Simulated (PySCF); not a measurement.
# C4H12OSSi: the cost of one run

Programs: PySCF 2.14.0, with routines of our own; each step states its level. All values are computed. Atoms count from 0.

## 1. The system as given

19 atoms, charge 0, multiplicity 1; geometry from: GFN2-xTB.

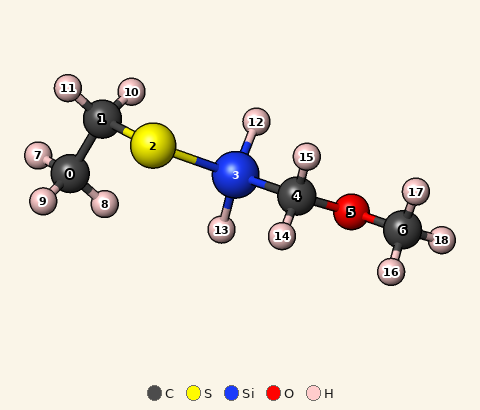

The starting geometry (carbon dark grey, sulfur yellow, silicon blue, oxygen red, hydrogen pink).

## 2. Magnetic properties: GIAO B3LYP/pcSseg-1

What the job is given:

```
{"job": {"kind": "mag", "xc": "B3LYP", "basis": "pcSseg-1", "isotopologues": 2}, "charge": 0, "multiplicity": 1}
C      3.511730     0.482578    -0.549395
C      2.885958    -0.841802    -0.163082
S      1.446805    -0.634476     0.952277
Si    -0.086130    -0.111443    -0.449481
C     -1.704431    -0.031537     0.530927
O     -2.698999     0.245272    -0.432464
C     -3.986702     0.354773     0.117276
H      4.400530     0.308061    -1.152583
H      2.812657     1.085347    -1.123490
H      3.797731     1.036013     0.341389
H      2.549277    -1.396247    -1.037208
H      3.590157    -1.452903     0.399163
H     -0.132242    -1.158026    -1.468247
H      0.200798     1.186911    -1.058447
H     -1.685239     0.755398     1.297663
H     -1.924794    -0.975195     1.048995
H     -4.038497     1.177844     0.841122
H     -4.280742    -0.574293     0.621591
H     -4.667672     0.552974    -0.708305
```

Level: GIAO B3LYP/pcSseg-1 magnetisability, rotational g tensor and spin-rotation constants, non-relativistic, gas phase.

On the command line:

```sh
> OMP_NUM_THREADS=1 python excited_run.py task.json out
```

The driver reads the jobs from task.json and runs them one after another.

Q: Estimate the wall time and peak memory of this first job on 1 thread of Arm Neoverse V1, shared host.

About 33 s, with a peak of 0.86 GiB.
